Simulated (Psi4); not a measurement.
# Excited-state calculation, with input and output: GaH₃

The run: excited-state calculation of GaH₃, SMILES [H][Ga]([H])[H]. Method and program: TDDFT (BHandH)/jun-cc-pVTZ, RKS (Psi4 1.11).

The geometry comes from this level: GFN2-xTB.

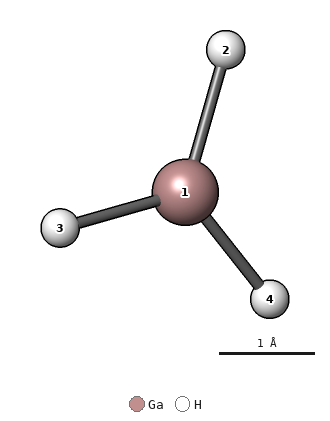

**Figure 1.** The structure (ball-and-stick view, seen at a tilt; atoms are numbered from 1 in the order of the input). Sticks mark near contacts. Bond lengths as drawn: Ga–H 1.57 Å.

**Input file (job.py)**
```python
import psi4

psi4.set_memory(1600000000)
psi4.set_num_threads(1)
psi4.set_output_file('output.dat', False)

m = psi4.geometry("""
0 1
Ga    -0.00030236     0.00011338     0.00241885
H      2.95948119    -0.05506662     0.02526564
H     -1.43207225     2.59083341    -0.03518670
H     -1.52710658    -2.53588018     0.00750221
units au
symmetry c1
""")

psi4.set_options(dict(basis='jun-cc-pVTZ', tdscf_states=3, tdscf_tda=False))

E, wfn = psi4.energy('TD-BHANDH', return_wfn=True)
print(f'total energy {E:.8f} hartree = {E * 27.211386:.5f} eV')
for k, v in sorted(psi4.core.scalar_variables().items()):
    print(f'{k:45s} {v:18.10f}')
```

Run on 1 thread of Intel Xeon (Granite Rapids), 16 GiB of memory available, shared host.

Command:
```bash
python job.py
```

**Log**
```
Psi4 1.11 release

   => Loading Basis Set <=

    Name: JUN-CC-PVTZ
    Role: ORBITAL
    Keyword: BASIS

         ---------------------------------------------------------
                                   SCF
                              RKS Reference
                        1 Threads,   1525 MiB Core
         ---------------------------------------------------------

  ==> Geometry <==

    Molecular point group: c1
    Full point group: C1

    Geometry (in Bohr), charge = 0, multiplicity = 1:

       Center              X                  Y                   Z               Mass
    ------------   -----------------  -----------------  -----------------  -----------------
         GA          -0.000016941210     0.000006352813     0.000135527995    68.925573500000
         H            2.959766608790    -0.055173647187     0.022982317995     1.007825032230
         H           -1.431786831210     2.590726382813    -0.037470022005     1.007825032230
         H           -1.526821161210    -2.535987207187     0.005218887995     1.007825032230

  Running in c1 symmetry.

  Rotational constants: A =      4.54517  B =      4.54320  C =      2.27210 [cm^-1]
  Rotational constants: A = 136260.87094  B = 136201.63911  C =  68115.77963 [MHz]
  Nuclear repulsion =   32.001201405435303

  Charge       = 0
  Multiplicity = 1
  Electrons    = 34
  Nalpha       = 17
  Nbeta        = 17

  ==> Algorithm <==

  SCF Algorithm Type is DF.
  DIIS enabled.
  MOM disabled.
  Fractional occupation disabled.
  Guess Type is SAD.
  Energy threshold   = 1.00e-06
  Density threshold  = 1.00e-06
  Integral threshold = 1.00e-12

  ==> Primary Basis <==

  Basis Set: JUN-CC-PVTZ
    Blend: JUN-CC-PVTZ
    Number of shells: 36
    Number of basis functions: 94
    Number of Cartesian functions: 104
    Spherical Harmonics?: true
    Max angular momentum: 3

  ==> DFT Potential <==

   => LibXC <=

    Version 7.1.2

   => Composite Functional: BHANDH <=

    BHandH Hyb-GGA Exchange-Correlation Functional

    Defined through Gaussian implementation.

    Deriv               =              1
    GGA                 =           TRUE
    Meta                =          FALSE

    Exchange Hybrid     =           TRUE
    MP2 Hybrid          =          FALSE

   => Exchange Functionals <=

    0.5000   Slater exchange

   => Exact (HF) Exchange <=

    0.5000               HF

   => Correlation Functionals <=

    1.0000   Lee, Yang & Parr

   => LibXC Density Thresholds  <==

    XC_HYB_GGA_XC_BHANDH:  1.00E-15

   => Molecular Quadrature <=

    Radial Scheme          =       TREUTLER
    Pruning Scheme         =           NONE
    Nuclear Scheme         =       TREUTLER

    Blocking Scheme        =         OCTREE
    BS radius alpha        =              1
    Pruning alpha          =              1
    Radial Points          =             75
    Spherical Points       =            302
    Total Points           =          89050
    Total Blocks           =            729
    Max Points             =            255
    Max Functions          =             94
    Weights Tolerance      =       1.00E-15

   => Loading Basis Set <=

    Name: (JUN-CC-PVTZ AUX)
    Role: JKFIT
    Keyword: DF_BASIS_SCF

  ==> Integral Setup <==

  DFHelper Memory: AOs need 0.024 GiB; user supplied 0.897 GiB.
  SCF_SUBTYPE=INCORE selected. In-core MEM_DF algorithm will be used.
  Using in-core AOs.

  ==> MemDFJK: Density-Fitted J/K Matrices <==

    J tasked:                   Yes
    K tasked:                   Yes
    wK tasked:                   No
    Memory [MiB]:               918
    Algorithm:                 Core
    Schwarz Cutoff:           1E-12
    Mask sparsity (%):       0.0000
    Fitting Condition:        1E-10

   => Auxiliary Basis Set <=

  Basis Set: (JUN-CC-PVTZ AUX)
    Blend: JUN-CC-PVTZ-JKFIT
    Number of shells: 87
    Number of basis functions: 329
    Number of Cartesian functions: 419
    Spherical Harmonics?: true
    Max angular momentum: 4

  Cached 100.0% of DFT collocation blocks in 0.221 [GiB].

  Minimum eigenvalue in the overlap matrix is 2.7583944836E-03.
  Reciprocal condition number of the overlap matrix is 5.6176856341E-04.
    Using symmetric orthogonalization.

  ==> Pre-Iterations <==

  SCF Guess: Superposition of Atomic Densities via on-the-fly atomic UHF (no occupation information).

   -------------------------
    Irrep   Nso     Nmo
   -------------------------
     A         94      94
   -------------------------
    Total      94      94
   -------------------------

  ==> Iterations <==

                           Total Energy        Delta E     RMS |[F,P]|

   @DF-RKS iter SAD: -1920.60438556295185   -1.92060e+03   0.00000e+00
   @DF-RKS iter   1: -1923.03747142458769   -2.43309e+00   2.21244e-02 ADIIS/DIIS
   @DF-RKS iter   2: -1914.19011627101440    8.84736e+00   7.83917e-02 ADIIS/DIIS
   @DF-RKS iter   3: -1924.18034953255756   -9.99023e+00   1.05561e-02 ADIIS/DIIS
   @DF-RKS iter   4: -1924.38638690247808   -2.06037e-01   5.64659e-04 ADIIS/DIIS
   @DF-RKS iter   5: -1924.38718066207889   -7.93760e-04   1.17730e-04 ADIIS/DIIS
   @DF-RKS iter   6: -1924.38722759039479   -4.69283e-05   1.21686e-05 DIIS
   @DF-RKS iter   7: -1924.38722797206492   -3.81670e-07   8.72595e-07 DIIS
  Energy and wave function converged.

  ==> Post-Iterations <==

   Electrons on quadrature grid:
      Ntotal   =   33.9999997034 ; deviation = -2.966e-07

    Orbital Energies [Eh]
    ---------------------

    Doubly Occupied:

       1A   -374.511964     2A    -46.721815     3A    -41.335851
       4A    -41.331847     5A    -41.331846     6A     -5.826124
       7A     -4.049772     8A     -4.038985     9A     -4.038984
      10A     -0.981981    11A     -0.976463    12A     -0.976462
      13A     -0.970259    14A     -0.970255    15A     -0.516339
      16A     -0.351513    17A     -0.351462

    Virtual:

      18A     -0.042554    19A      0.013761    20A      0.037630
      21A      0.037632    22A      0.051738    23A      0.062495
      24A      0.072419    25A      0.072434    26A      0.087085
      27A      0.087088    28A      0.150893    29A      0.167869
      30A      0.167901    31A      0.169428    32A      0.271209
      33A      0.271211    34A      0.294732    35A      0.300962
      36A      0.300971    37A      0.335877    38A      0.386300
      39A      0.386324    40A      0.516934    41A      0.612885
      42A      0.612895    43A      0.677230    44A      0.770417
      45A      0.789766    46A      0.789838    47A      0.988350
      48A      0.988402    49A      1.024903    50A      1.047414
      51A      1.047441    52A      1.049086    53A      1.049092
      54A      1.124332    55A      1.143110    56A      1.143262
      57A      1.195813    58A      1.267029    59A      1.267121
      60A      1.413390    61A      1.506308    62A      1.762075
      63A      1.762187    64A      2.048397    65A      2.048557
      66A      2.073605    67A      2.086711    68A      2.880766
      69A      2.945652    70A      2.945823    71A      3.284538
      72A      3.369308    73A      3.369392    74A      3.412815
      75A      3.412899    76A      3.468078    77A      3.514941
      78A      3.559945    79A      3.560159    80A      3.671808
      81A      3.671841    82A      3.744750    83A      3.938222
      84A      3.963861    85A      3.963987    86A      3.994832
      87A      4.068385    88A      4.068414    89A      4.122927
      90A      4.123142    91A      4.466475    92A      4.472117
      93A      4.745650    94A      4.745824

    Final Occupation by Irrep:
              A
    DOCC [    17 ]
    NA   [    17 ]
    NB   [    17 ]

  @DF-RKS Final Energy: -1924.38722797206492

   => Energetics <=

    Nuclear Repulsion Energy =             32.0012014054353031
    One-Electron Energy =               -2749.4820932820261987
    Two-Electron Energy =                 829.7278046201367943
    DFT Exchange-Correlation Energy =     -36.6341407156110250
    Empirical Dispersion Energy =           0.0000000000000000
    VV10 Nonlocal Energy =                  0.0000000000000000
    Total Energy =                      -1924.3872279720649203

Computation Completed

Properties will be evaluated at   0.000000,   0.000000,   0.000000 [a0]

Properties computed using the SCF density matrix

 Multipole Moments:

 ------------------------------------------------------------------------------------
     Multipole            Electronic (a.u.)      Nuclear  (a.u.)        Total (a.u.)
 ------------------------------------------------------------------------------------

 L = 1.  Multiply by 2.5417464519 to convert [e a0] to [Debye]
 Dipole X            :         -0.0010045            0.0006334           -0.0003710
 Dipole Y            :          0.0003518           -0.0002375            0.0001143
 Dipole Z            :          0.0074007           -0.0050674            0.0023333
 Magnitude           :                                                    0.0023653

 ------------------------------------------------------------------------------------

	total time  =          3 seconds =       0.05 minutes

******************************************************************************************
**********                               WARNING                                **********
**********       The names of excited state variables changed between 1.5       **********
**********     and 1.6. For a quick solution, remove the symmetry specifier     **********
**********   from the variable name. For full details, see 'Notes on Psivars'   **********
**********                        in the documentation.                         **********
******************************************************************************************

         ---------------------------------------------------------
                         TDSCF excitation energies
         ---------------------------------------------------------

  ==> Options <==

     Residual threshold  : 1.0000e-04
     Initial guess       : denominators
     Reference           : RHF
     Solver type         : RPA (Hamiltonian)

  ==> Requested Excitations <==

      3 singlet states with A symmetry

  ==> Seeking the lowest 3 singlet states with A symmetry

                        Generalized Hamiltonian Solver

  ==> Options <==

    Max number of iterations        = 60
    Eigenvector tolerance           = 1.0000e-04
    Max number of expansion vectors = 600

  => Iterations <=
                              Max[D[value]]     Max[|R|]   # vectors
  HamiltonianSolver iter   1:   2.96199e-01  8.19363e-02     12
  HamiltonianSolver iter   2:   3.75039e-03  2.41462e-02     18
  HamiltonianSolver iter   3:   9.00120e-05  7.75000e-03     24
  HamiltonianSolver iter   4:   8.44527e-06  3.30678e-03     30
  HamiltonianSolver iter   5:   1.26429e-06  1.08667e-03     36
  HamiltonianSolver iter   6:   7.90226e-08  3.01515e-04     38
  HamiltonianSolver iter   7:   6.85341e-09  6.85038e-05     40      Converged

******************************************************************************************
**********                               WARNING                                **********
**********  Length-gauge rotatory strengths are **NOT** gauge-origin invariant  **********
******************************************************************************************

                                    Excitation Energy         Total Energy        Oscillator Strength             Rotatory Strength
     #   Sym: GS->ES (Trans)        au              eV              au          au (length)    au (velocity)    au (length)    au (velocity)
    ---- -------------------- --------------- --------------- --------------- --------------- --------------- --------------- ---------------
     1        A->A (1 A)       0.19426         5.28603        -1924.19297      0.0000          0.0000          0.0000         -0.0000
     2        A->A (1 A)       0.19431         5.28737        -1924.19292      0.0000          0.0000         -0.0000          0.0000
     3        A->A (1 A)       0.29235         7.95522        -1924.09488      0.1751          0.1785          0.0000          0.0000

Contributing excitations and de-excitations
Only contributions with abs(coeff) > 1.00e-01 will be printed:

Excited State    1 (1 A):   0.19426 au   234.55 nm f = 0.0000
  Sums of squares: Xssq =  1.001198e+00; Yssq =  1.197873e-03; Xssq - Yssq =  1.000000e+00
     17a  ->  18a     0.988513 (97.716%)
     17a  ->  22a     0.137640 ( 1.894%)

Excited State    2 (1 A):   0.19431 au   234.49 nm f = 0.0000
  Sums of squares: Xssq =  1.001198e+00; Yssq =  1.197750e-03; Xssq - Yssq =  1.000000e+00
     16a  ->  18a     0.988513 (97.716%)
     16a  ->  22a     0.137641 ( 1.894%)

Excited State    3 (1 A):   0.29235 au   155.85 nm f = 0.1751
  Sums of squares: Xssq =  1.000474e+00; Yssq =  4.742211e-04; Xssq - Yssq =  1.000000e+00
     16a  ->  20a    -0.100443 ( 1.009%)
     16a  ->  21a    -0.135616 ( 1.839%)
     17a  ->  19a     0.945100 (89.321%)
     17a  ->  20a     0.135895 ( 1.847%)
     17a  ->  21a    -0.100762 ( 1.015%)
     17a  ->  23a    -0.158105 ( 2.500%)
     17a  ->  31a    -0.104443 ( 1.091%)

******************************************************************************************
**********                               WARNING                                **********
**********       The names of excited state variables changed between 1.5       **********
**********     and 1.6. For a quick solution, remove the symmetry specifier     **********
**********   from the variable name. For full details, see 'Notes on Psivars'   **********
**********                        in the documentation.                         **********
******************************************************************************************
```

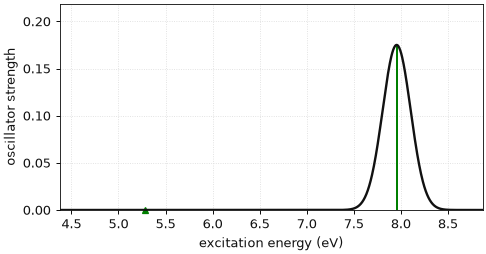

**Figure 2.** Computed excitations as sticks (degenerate states added up, dark ones marked on the axis), with a Gaussian envelope of 0.35 eV full width at half maximum, scaled to the tallest. Of the 3 states the lowest lies at 5.29 eV (f = 0.000); the strongest line is at 7.96 eV, or 156 nm (f = 0.175).

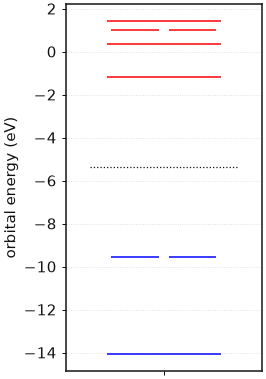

**Figure 3.** Orbital energies near the frontier; the dotted line parts filled from empty levels, and levels within 0.02 eV of each other stand side by side. Highest filled −9.56 eV, lowest empty −1.16 eV, 8.40 eV apart.

**Key numbers**

- outcome: converged
- total energy: −1924.387228 hartree
- basis functions: 94
- HOMO: −9.56 eV
- LUMO: −1.16 eV
- dipole moment: 0.01 D
- lowest excitation: 5.29 eV
- wall time: 9.3 s
- peak memory: 0.83 GiB
